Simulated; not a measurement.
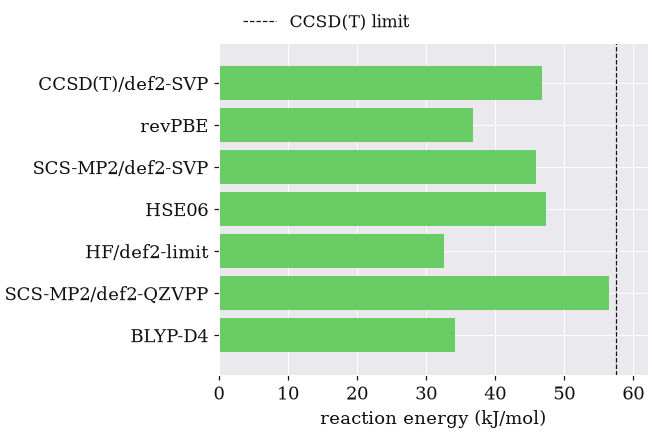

Electronic reaction energy of C₂H₇AlO (C[CH2][AlH][OH]) + HF (F) → CH₄AlFO ([OH][AlH][CH2]F) + CH₄ (C) (SMILES in brackets) at several levels (functionals in def2-TZVPP unless a basis is named), isolated molecules at PBE0-D4 triple-zeta geometries, minima by their frequencies, no zero-point or thermal terms. The line is frozen-core CCSD(T) at the basis limit (MP2 extrapolated from triple and quadruple zeta, plus CCSD(T) less MP2 in a smaller set). No dispersion term is added to revPBE and HSE06. The distance of CCSD(T)/def2-SVP, SCS-MP2/def2-SVP and SCS-MP2/def2-QZVPP to the limit includes basis error.

**What range do the values span, the line included?**

From 32.6 kJ/mol (HF/def2-limit) to 57.5 kJ/mol (CCSD(T) limit).

**Give the values.**

```csv
level,kJ/mol,less CCSD(T) limit
CCSD(T)/def2-SVP,46.8,−10.7
revPBE,36.8,−20.7
SCS-MP2/def2-SVP,45.9,−11.5
HSE06,47.4,−10.1
HF/def2-limit,32.6,−24.9
SCS-MP2/def2-QZVPP,56.4,−1.0
BLYP-D4,34.1,−23.3
CCSD(T) limit,57.5,0.0
```

Caveats: one conformer of each flexible molecule.
